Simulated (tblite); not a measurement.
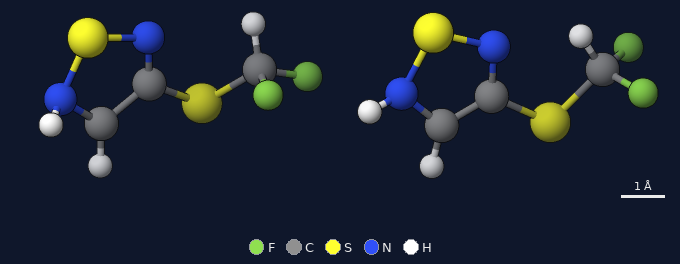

Two geometries of C3H3F2N2S2 (multiplicity 2), drawn at one scale. One is the start of a relaxation, the other its converged end. Style: ball-and-stick. Shown at a tilt.

These are results of GFN2-xTB geometry optimisation, gas phase (tblite 0.8.0), not measurements. 

Question: Which of the two is the end point?

Answer: The right one is the relaxed one. Over 88 geometry steps the energy falls by 0.614 eV. The atom that moves furthest after the best rigid fit is an F atom (0.93 Å). By element the largest moves are F 0.93 Å, H 0.72 Å, S 0.63 Å, C 0.35 Å, N 0.29 Å. Some distances before and after: C–C 1.479 → 1.371 Å, C–N 1.465 → 1.383 Å, N–S 1.708 → 1.631 Å, N–S 1.669 → 1.722 Å. Bond angles that change, for instance: C–N–H 113.3° → 121.9°, S–N–H 112.1° → 120.7°, S–C–H 114.0° → 108.5°. Among other motions, torsion angles change about C–S by about 50°, C–S by about 25°.

Cost: the GFN2-xTB geometry optimisation behind this (12 atoms in its input) took 0.64 s of wall time on one thread of Arm Neoverse V1, with a peak memory of 0.17 GiB. The host was shared, so the time is rough.
